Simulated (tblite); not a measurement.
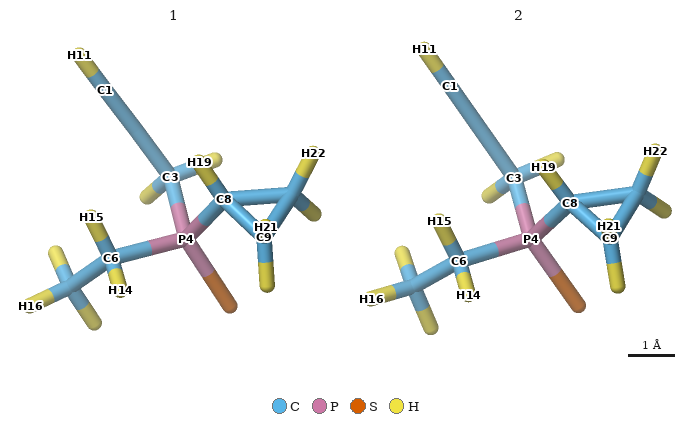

Two geometries of C8H13PS, drawn at one scale. One is the start of a relaxation, the other its converged end. The picture is a stick view, seen at a tilt.

Method: GFN2-xTB geometry optimisation, gas phase in tblite 0.8.0. 

Which geometry has the lower energy?

Answer. Structure 1 is the relaxed one. The energy falls by 0.191 eV in 53 geometry steps. The atom that moves furthest after the best rigid fit is an H atom (0.22 Å). Largest moves by element: H 0.22 Å, C 0.11 Å, S 0.08 Å, P 0.07 Å. Some distances before and after: C–P 1.790 → 1.858 Å, C–C 1.477 → 1.439 Å, C–P 1.815 → 1.850 Å, C–H 1.071 → 1.049 Å. Bond angles that change, for instance: P–C–C 121.7° → 116.9°, P–C–C 120.9° → 116.8°, S–P–C 111.8° → 115.9°.
